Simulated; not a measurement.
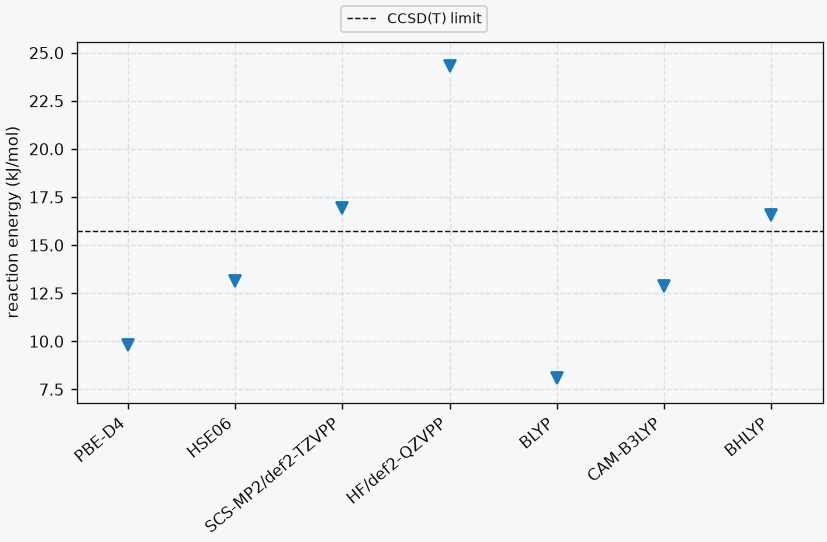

Electronic reaction energy of SnSiH₃OCl ([SiH3][O][Sn][Cl]) [singlet] + CH₄O (CO) → CH₃ClOSn (C[O][Sn][Cl]) [singlet] + SiH₄O (O[SiH3]) (SMILES in brackets) at several levels (functionals in def2-TZVPP unless a basis is named), isolated molecules at PBE0-D4 triple-zeta geometries, minima by their frequencies, no zero-point or thermal terms. The line is frozen-core CCSD(T) at the basis limit (MP2 extrapolated from triple and quadruple zeta, plus CCSD(T) less MP2 in a smaller set). No dispersion term is added to HSE06, BLYP, CAM-B3LYP and BHLYP. The distance of SCS-MP2/def2-TZVPP to the limit includes basis error. Core potentials past Kr.

What range do the values span, the line included?

From 8.1 kJ/mol (BLYP) to 24.3 kJ/mol (HF/def2-QZVPP).

Give the values.

```
             level  kJ/mol  less CCSD(T) limit
            PBE-D4     9.8                −6.0
             HSE06    13.1                −2.6
SCS-MP2/def2-TZVPP    16.9                 1.2
     HF/def2-QZVPP    24.3                 8.6
              BLYP     8.1                −7.7
         CAM-B3LYP    12.9                −2.8
             BHLYP    16.6                 0.9
     CCSD(T) limit    15.7                 0.0
```

Note: outer-core shells are correlated without core-valence functions, which makes the correlated values less sure; spin-orbit coupling is left out, and with Sn it can shift these values; one conformer of each flexible molecule.
